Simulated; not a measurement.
# States layer by layer in F-CC-F chair under hBN

The density of states of F-CC-F chair under hBN, projected onto the atoms of each layer (PBE-D4, 24 × 24 k-points in the plane). Symbols along the top name the layers, the dashed line is the valence edge. The brightest or darkest 1 % of values share one colour.

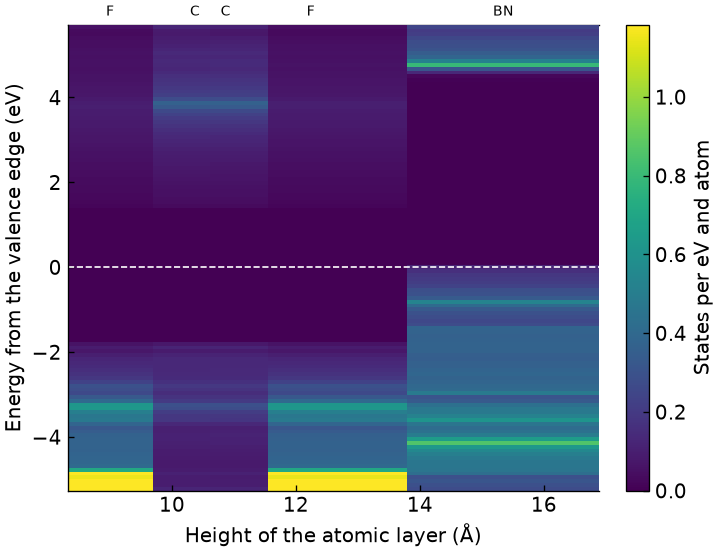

On this mesh of k-points the gap is 1.35 eV, and no layer has states in it. In the top 1 eV of the valence band the BN layer at 15.3 Å has the most states per atom (0.28 per eV), in the lowest 1 eV of the conduction band the C layers at 10.4 and 10.9 Å (0.05). Both sheets share one cell in the plane, so at least one of them is strained.

Values given without a source come from calculations.

Cost of the run (SCF, bands and DOS, PBE-D4, BC2NF2, 6 atoms, k-mesh 24×24×1, cutoff 420 eV): 1.9 min of wall time on 2 threads of Arm Neoverse N1, shared host.
